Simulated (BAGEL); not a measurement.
# CH6GeO (Ge(OMe)H3) at HF/3-21G (density fitting with qzvpp-jkfit)

Aim: the vertical singlet–triplet gap of CH6GeO (Ge(OMe)H3) at HF/3-21G (density fitting with qzvpp-jkfit), from 2 runs. 

The results are computed with BAGEL 1.2.2.

4 further runs of the same task are left out: 3 that didn't finish, 1 set aside as unsound or not needed.

### 1 Starting point

CH6GeO has 9 atoms, charge 0, and is taken as a singlet. SMILES: `[H][Ge]([H])([H])[O]C`. Geometry: a GFN2-xTB relaxation, a rough one for these elements and not checked as a minimum.

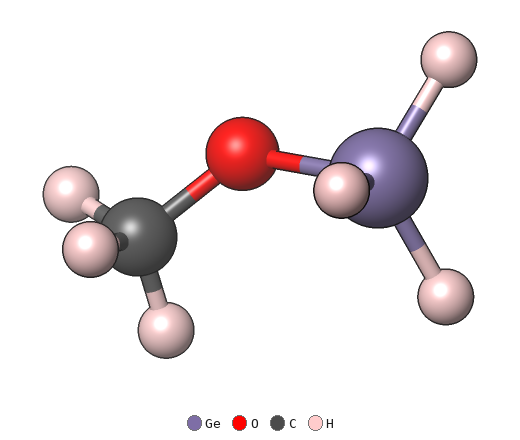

The structure, seen from a chosen angle (germanium purple, oxygen red, carbon dark grey, hydrogen pink).

### 2 The energy at HF/3-21G (density fitting with qzvpp-jkfit)

File input.json:

```json
{ "bagel": [

{
  "title": "molecule",
  "basis": "3-21g",
  "df_basis": "qzvpp-jkfit",
  "angstrom": true,
  "geometry": [
    { "atom": "Ge", "xyz": [      -0.377020,       0.600480,      -1.216130 ] },
    { "atom": "O", "xyz": [      -0.289170,       0.472070,       0.525810 ] },
    { "atom": "C", "xyz": [       0.349650,      -0.556350,       1.249440 ] },
    { "atom": "H", "xyz": [      -0.078520,      -1.535890,       1.022030 ] },
    { "atom": "H", "xyz": [       0.201640,      -0.342530,       2.309040 ] },
    { "atom": "H", "xyz": [       1.422010,      -0.587590,       1.039630 ] },
    { "atom": "H", "xyz": [       1.007700,       0.672770,      -1.801790 ] },
    { "atom": "H", "xyz": [      -1.140620,       1.868450,      -1.339680 ] },
    { "atom": "H", "xyz": [      -1.095670,      -0.591410,      -1.788340 ] }
  ]
},

{
  "title": "hf"
},

{
  "title": "print",
  "file": "orbitals.molden",
  "orbitals": true
}

]}
```

Run with:

```sh
$ BAGEL_NUM_THREADS=1 BAGEL input.json > input.out
```

Output:

```text
* using 1 threads per process

  ===============================================================
  ===============================================================

  *** Geometry ***

  { "atom" : "Ge", "xyz" : [     -0.712465,      1.134743,     -2.298153 ] },
  { "atom" : "O", "xyz" : [     -0.546452,      0.892083,      0.993637 ] },
  { "atom" : "C", "xyz" : [      0.660743,     -1.051349,      2.361099 ] },
  { "atom" : "H", "xyz" : [     -0.148381,     -2.902411,      1.931357 ] },
  { "atom" : "H", "xyz" : [      0.381044,     -0.647288,      4.363453 ] },
  { "atom" : "H", "xyz" : [      2.687209,     -1.110384,      1.964616 ] },
  { "atom" : "H", "xyz" : [      1.904277,      1.271351,     -3.404890 ] },
  { "atom" : "H", "xyz" : [     -2.155459,      3.530859,     -2.531628 ] },
  { "atom" : "H", "xyz" : [     -2.070516,     -1.117603,     -3.379473 ] },

  Number of auxiliary basis functions:      526

  Since a DF basis is specified, we compute 2- and 3-index integrals:
    o Being stored without compression. Storage requirement is 0.011 GB

  Number of basis functions:       52
  Number of electrons      :       52

    * METHOD: MOLECULE                             0.22

  *** RHF ***

  === Nuclear Repulsion ===
   206.1181174791

      * DIIS with orbital gradients will be used.

  === RHF iteration (3-21g) ===
      0      -2180.81986529          0.02051828           0.05
      1      -2180.88534114          0.01284061           0.05
      2      -2180.91644777          0.00138716           0.04
      3      -2180.91704145          0.00020112           0.04
      4      -2180.91705445          0.00005993           0.04
      5      -2180.91705621          0.00001303           0.05
      6      -2180.91705633          0.00000245           0.04
      7      -2180.91705634          0.00000040           0.04
      8      -2180.91705634          0.00000012           0.05
      9      -2180.91705634          0.00000006           0.04
     10      -2180.91705634          0.00000001           0.05
    * SCF iteration converged.

    * Permanent dipole moment:
           (   -0.284825,     0.464452,     0.376966) a.u.

    * METHOD: HF                                   0.64

    * METHOD: PRINT                                0.01

  ===============================================================
```

Wall time 1 s (1 thread of Arm Neoverse V1, shared host); peak memory 0.091 GiB.

### 3 The triplet at the same level

File input.json:

```json
{ "bagel": [

{
  "title": "molecule",
  "basis": "3-21g",
  "df_basis": "qzvpp-jkfit",
  "angstrom": true,
  "geometry": [
    { "atom": "Ge", "xyz": [   -0.377020,    0.600480,   -1.216130 ] },
    { "atom": "O", "xyz": [   -0.289170,    0.472070,    0.525810 ] },
    { "atom": "C", "xyz": [    0.349650,   -0.556350,    1.249440 ] },
    { "atom": "H", "xyz": [   -0.078520,   -1.535890,    1.022030 ] },
    { "atom": "H", "xyz": [    0.201640,   -0.342530,    2.309040 ] },
    { "atom": "H", "xyz": [    1.422010,   -0.587590,    1.039630 ] },
    { "atom": "H", "xyz": [    1.007700,    0.672770,   -1.801790 ] },
    { "atom": "H", "xyz": [   -1.140620,    1.868450,   -1.339680 ] },
    { "atom": "H", "xyz": [   -1.095670,   -0.591410,   -1.788340 ] }
  ]
},
{
  "title": "uhf",
  "nopen": 2
},
{
  "title": "print",
  "file": "orbitals.molden",
  "orbitals": true
}

]}
```

Run with:

```sh
$ BAGEL_NUM_THREADS=1 BAGEL input.json > input.out
```

Output:

```text
* using 1 threads per process

  ===============================================================
  ===============================================================

  *** Geometry ***

  { "atom" : "Ge", "xyz" : [     -0.712465,      1.134743,     -2.298153 ] },
  { "atom" : "O", "xyz" : [     -0.546452,      0.892083,      0.993637 ] },
  { "atom" : "C", "xyz" : [      0.660743,     -1.051349,      2.361099 ] },
  { "atom" : "H", "xyz" : [     -0.148381,     -2.902411,      1.931357 ] },
  { "atom" : "H", "xyz" : [      0.381044,     -0.647288,      4.363453 ] },
  { "atom" : "H", "xyz" : [      2.687209,     -1.110384,      1.964616 ] },
  { "atom" : "H", "xyz" : [      1.904277,      1.271351,     -3.404890 ] },
  { "atom" : "H", "xyz" : [     -2.155459,      3.530859,     -2.531628 ] },
  { "atom" : "H", "xyz" : [     -2.070516,     -1.117603,     -3.379473 ] },

  Number of auxiliary basis functions:      526

  Since a DF basis is specified, we compute 2- and 3-index integrals:
    o Being stored without compression. Storage requirement is 0.011 GB

  Number of basis functions:       52
  Number of electrons      :       52

    * METHOD: MOLECULE                             0.23

  *** Open-shell HF ***

  === Nuclear Repulsion ===
   206.1181174791

      * DIIS with orbital gradients will be used.

  === UHF iteration (3-21g) ===
      0      -2180.48917955          0.03961069           0.09
      1      -2180.57082661          0.03592724           0.09
      2      -2180.62279075          0.02665678           0.09
      3      -2180.67183239          0.00551462           0.09
      4      -2180.68628231          0.00237645           0.09
      5      -2180.68933813          0.00090541           0.09
      6      -2180.68967797          0.00023555           0.09
      7      -2180.68987904          0.00009957           0.09
      8      -2180.68995329          0.00004212           0.09
      9      -2180.68996959          0.00002353           0.09
     10      -2180.68997085          0.00001197           0.09
     11      -2180.68997164          0.00000622           0.09
     12      -2180.68997169          0.00000407           0.09
     13      -2180.68997174          0.00000327           0.09
     14      -2180.68997176          0.00000275           0.09
     15      -2180.68997176          0.00000250           0.09
     16      -2180.68997178          0.00000191           0.10
     17      -2180.68997179          0.00000135           0.10
     18      -2180.68997180          0.00000043           0.09
     19      -2180.68997180          0.00000019           0.09
     20      -2180.68997180          0.00000014           0.09
     21      -2180.68997180          0.00000007           0.09
     22      -2180.68997180          0.00000003           0.09
     23      -2180.68997180          0.00000002           0.09
     24      -2180.68997180          0.00000001           0.09
     25      -2180.68997180          0.00000001           0.08
     26      -2180.68997180          0.00000001           0.08
    * SCF iteration converged.

    * S^2 (UHF) is 2.0112

    * Permanent dipole moment:
           (   -0.568176,     0.901966,    -1.742941) a.u.

    * METHOD: UHF                                  2.62

    * METHOD: PRINT                                0.01

  ===============================================================
```

It took 3 s on 1 thread of Arm Neoverse V1, shared host; peak memory 0.091 GiB.

### 4 Results

Level: HF/3-21G (density fitting with qzvpp-jkfit).

| quantity | value |
| --- | --- |
| singlet: total energy | -2180.91706 Eh |
| singlet: dipole moment | 1.68 D |
| singlet: HOMO energy | -11.20 eV |
| singlet: LUMO energy | 4.07 eV |
| singlet: HOMO–LUMO gap | 15.27 eV |
| triplet: total energy | -2180.68997 Eh |
| triplet: dipole moment | 5.19 D |
| triplet: ⟨S²⟩ | 2.011 |
| vertical energy of the triplet above the singlet | 6.179 eV |

In words: At this shape the triplet lies 6.18 eV (142 kcal/mol) above the singlet.
